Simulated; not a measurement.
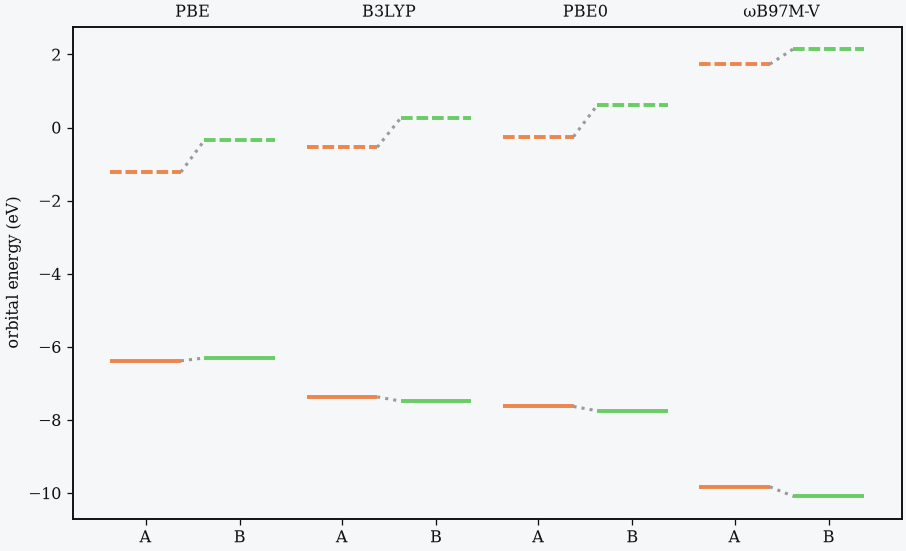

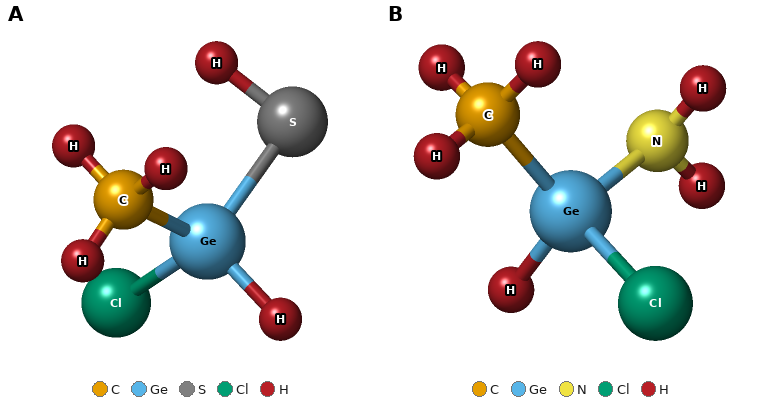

One change: A, CH₅ClGeS (SMILES [CH3][Ge@H]([SH])[Cl]), becomes B, CH₆ClGeN (SMILES [CH3][Ge@@H]([NH2])[Cl]). SH on Ge is replaced by NH₂. HOMO (solid) and LUMO (dashed) computed in def2-TZVPP at PBE0-D4/def2-TZVP geometries, both minima by their frequencies, gas phase. Empty levels above zero depend strongly on the basis.

What does the change do to HOMO and LUMO?

PBE: the HOMO rises by 0.08 eV, the LUMO rises by 0.87 eV, and the separation goes from 5.16 to 5.96 eV. B3LYP: the HOMO falls by 0.12 eV, the LUMO rises by 0.80 eV, and the separation goes from 6.83 to 7.75 eV. PBE0: the HOMO falls by 0.12 eV, the LUMO rises by 0.85 eV, and the separation goes from 7.38 to 8.36 eV. ωB97M-V: the HOMO falls by 0.26 eV, the LUMO rises by 0.42 eV, and the separation goes from 11.56 to 12.24 eV.

Do the functionals agree on the effect?

Not on every direction; the HOMO shift lies between −0.26 and 0.08 eV and the LUMO shift between 0.42 and 0.87 eV, while the separations themselves differ by up to 6.4 eV between functionals.
